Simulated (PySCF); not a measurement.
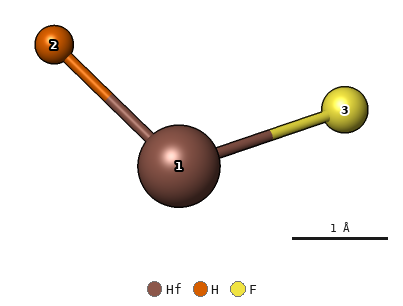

*The input geometry (ball-and-stick view, seen at a tilt; atoms are numbered from 1 in the order of the input). Sticks mark near contacts.*

Bond lengths as drawn: F–Hf 2.16 Å and H–Hf 1.84 Å.

## HfHF: single-point calculation

System: HfHF.
Method: RKS-based PBE0, Hf def2-TZVP with ECP60, H def2-TZVP, F def2-TZVP; non-relativistic Hamiltonian with a scalar-relativistic core potential; density fitting (PySCF 2.14.0).

Input file:
```python
from pyscf import gto, scf, dft
mol = gto.M(atom='''
Hf     0.000000     0.000000     0.000000
H     -1.507200     0.000000     1.055400
F      1.769400     0.000000     1.238900''',
    basis={'Hf': 'def2-TZVP', 'H': 'def2-TZVP', 'F': 'def2-TZVP'},
    ecp={'Hf': 'def2-TZVP'},
    charge=0, spin=0)
mf = dft.RKS(mol, xc='PBE0')
mf.grids.atom_grid = (50, 194)
aux = {'Hf': 'def2-universal-JKFIT', 'H': 'def2-universal-JKFIT', 'F': 'def2-universal-JKFIT'}
mf = mf.density_fit(auxbasis=aux)
mf.conv_tol = 1e-08
mf.diis_space = 10
mf.max_cycle = 60
mf.init_guess = 'minao'
mf.verbose = 4
mf.kernel()
```

The script is an equivalent of the set-up of the self-consistent field. The run itself was carried out by a driver, which started from the orbitals of the step before it where there was one and computed the further properties.

Launched with:
```bash
OMP_NUM_THREADS=2 python axn.py task.json out
```

What the program printed:
```
init E= -130.324646419177
  HOMO = -0.314552349306254  LUMO = -0.28546132436714  gap/eV = 0.79161
cycle= 1 E= -148.244586428445  delta_E= -17.9  |g|= 0.676  |ddm|=  4.7
  HOMO = -0.172355888183379  LUMO = -0.0859250631400823  gap/eV = 2.35190
cycle= 2 E= -147.667877901176  delta_E= 0.577  |g|= 1.96  |ddm|= 1.45
  HOMO = -0.174890680074302  LUMO = -0.0680717882526853  gap/eV = 2.90669
cycle= 3 E= -148.325595426817  delta_E= -0.658  |g|= 0.168  |ddm|= 0.865
  HOMO = -0.211887228058508  LUMO = -0.114833636081096  gap/eV = 2.64096
cycle= 4 E= -148.332765926723  delta_E= -0.00717  |g|= 0.0843  |ddm|= 0.409
  HOMO = -0.206293322773188  LUMO = -0.10446829758353  gap/eV = 2.77080
cycle= 5 E= -148.33447843684  delta_E= -0.00171  |g|= 0.0158  |ddm|= 0.117
  HOMO = -0.205400061857492  LUMO = -0.103298192342474  gap/eV = 2.77833
cycle= 6 E= -148.334540777293  delta_E= -6.23e-05  |g|= 0.00291  |ddm|= 0.016
  HOMO = -0.205598750074277  LUMO = -0.103496608007867  gap/eV = 2.77834
cycle= 7 E= -148.334544310307  delta_E= -3.53e-06  |g|= 0.000927  |ddm|= 0.0059
  HOMO = -0.205652160467846  LUMO = -0.103559934910266  gap/eV = 2.77807
cycle= 8 E= -148.334545163454  delta_E= -8.53e-07  |g|= 0.000298  |ddm|= 0.00307
  HOMO = -0.205665786323134  LUMO = -0.103571652539278  gap/eV = 2.77812
cycle= 9 E= -148.334545513168  delta_E= -3.5e-07  |g|= 0.000164  |ddm|= 0.00267
  HOMO = -0.20565164007073  LUMO = -0.103551257075928  gap/eV = 2.77829
cycle= 10 E= -148.334545578888  delta_E= -6.57e-08  |g|= 7.98e-05  |ddm|= 0.00121
  HOMO = -0.205655412785223  LUMO = -0.103555035675316  gap/eV = 2.77829
cycle= 11 E= -148.334545587121  delta_E= -8.23e-09  |g|= 1.31e-05  |ddm|= 0.000474
  HOMO = -0.20565502654383  LUMO = -0.103554346039735  gap/eV = 2.77830
```

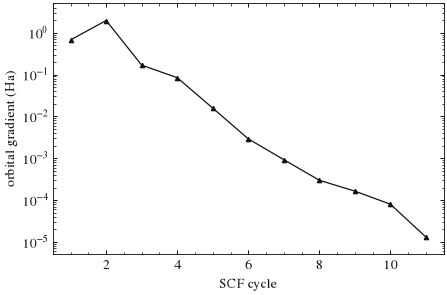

*Convergence of the self-consistent field: orbital gradient against the SCF cycle.*

The residual comes down, with one marked jump up, by a factor of about 3, at step 2.

```
Extra cycle  E= -148.334545587355  delta_E= -2.33e-10  |g|= 7.31e-06  |ddm|= 4.87e-05
converged SCF energy = -148.334545587355
```

Summary:

| quantity | value |
| --- | --- |
| outcome | converged |
| SCF energy | −148.334546 hartree |
| hardware | 2 threads of Arm Neoverse V2, 24 GiB of memory available, shared host |
| wall time | 3.5 s (CPU time 5.9 s) |
| peak memory | 0.33 GiB |
